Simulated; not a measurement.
C2H3BeNaO

Input

```
crystal:
  periodic: [false, false, false]
  atoms:
    - symbol: C
      position_ang: [-0.216488, 1.391628, -1.628884]
    - symbol: C
      position_ang: [-0.528854, 1.358488, -2.951655]
    - symbol: Be
      position_ang: [0.077426, 1.410863, 0.030405]
    - symbol: Na
      position_ang: [0.181984, 3.732136, -2.399331]
    - symbol: O
      position_ang: [0.876110, 2.111726, -1.157771]
    - symbol: H
      position_ang: [0.051212, 1.342649, 1.376939]
    - symbol: H
      position_ang: [0.208649, 1.664119, -3.722570]
    - symbol: H
      position_ang: [-1.396660, 0.799138, -3.310302]
basis:
  gaussian:
    orbitals: def2-TZVPD
hamiltonian:
  xc: pbe0
output:
  forces: true
  orbitals: {seedname: orbitals}
```

Command:

```sh
dft run input.yaml --threads 2 --pin off --max-ram 4350MiB --events-out events.jsonl --progress --plain --runs-dir runs
```

Geometry: r2SCAN-D4/def2-SVP.

Level of theory: isolated molecule in a Gaussian basis; Kohn-Sham density functional theory, functional PBE0.

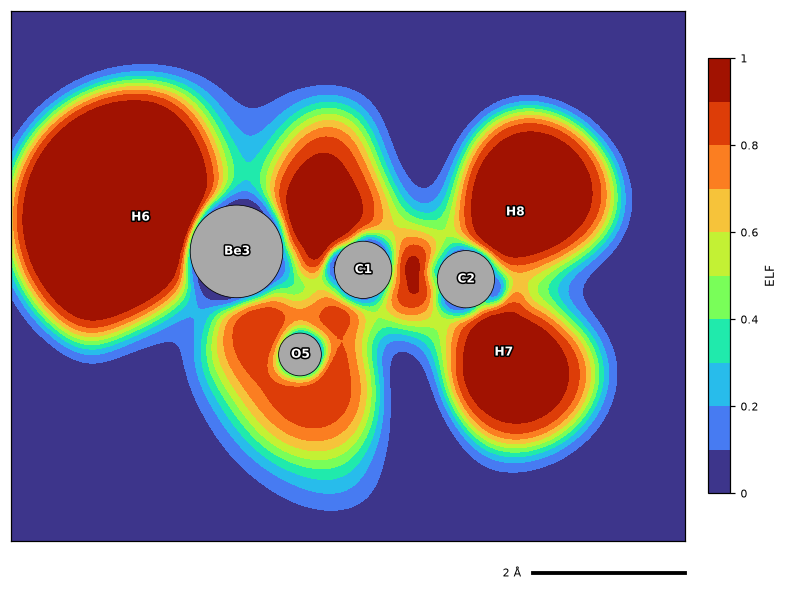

Figure 1. Electron localisation function on the plane of atoms Be3, C1 and O5. Grey discs cover the atomic cores.

What do the fields say about this system?

Answer. Atoms in the plane: C, Be, O and H. C–C (1.36 Å): the ELF peaks at about 0.95 between the atoms (localised, covalent bonding). C–O (1.39 Å): the ELF peaks at about 0.85 between the atoms; a polar covalent bond. Be–O (1.59 Å): the ELF peaks at about 0.85 in the valence shell of O, 0.6 Å from its nucleus, and is about 0.70 at the midpoint. C–Be (1.69 Å): the ELF peaks at about 0.85 between the atoms; a shared but strongly polarised pair. C–H (1.09 Å): the ELF climbs to about 1 towards the hydrogen, as it does in any bond to H: a covalent bond by its length.

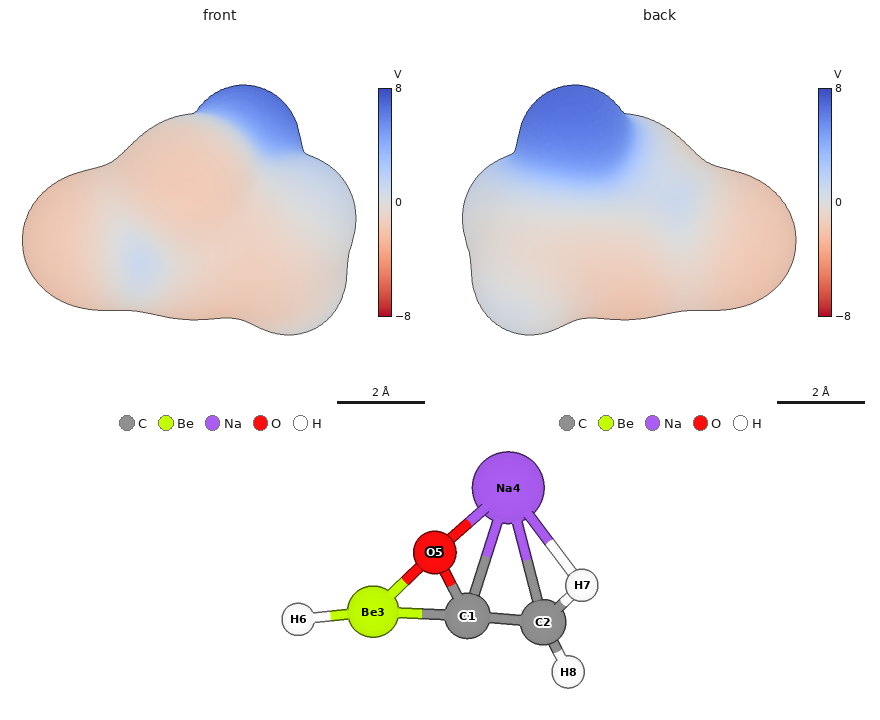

Figure 2. The molecular electrostatic potential painted on the density surface at 0.002 e/bohr³, seen from the front and from behind; the colour scale runs from red (negative) to blue (positive). The bare structure is drawn below in the same view.

Where is the surface potential most negative and most positive?

Answer. The most negative region (about −1.7 V, or −39 kcal/mol for a unit charge) lies over C1 and H6, the most positive (about +6.6 V, or +152 kcal/mol for a unit charge) over Na4.

How polar is the molecule by this calculation?

Answer. Its dipole moment is 8.51 D.

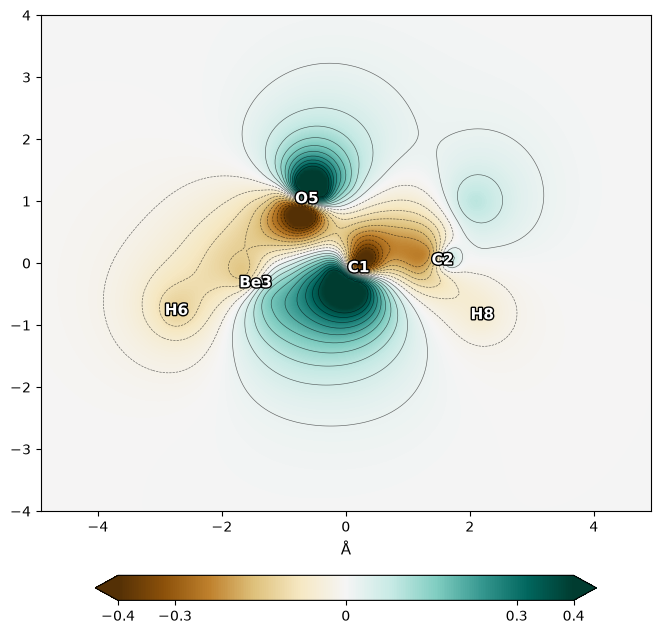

Figure 3. The HOMO−1 on the plane of atoms C2, C1 and O5 (values in Å⁻³ᐟ²; the overall sign is arbitrary).

Where does this orbital lie, and at what energy?

Answer. By Hirshfeld shares it lies mainly on C1 (about 30 %), C2 (about 30 %), O5 (about 20 %) and Be3 (about 10 %). Its energy is −6.35 eV.

Cost: the run behind this (8 atoms in its input) took 5.7 s of wall time on 2 threads of Arm Neoverse V1. The host was shared, and the program was a development build.
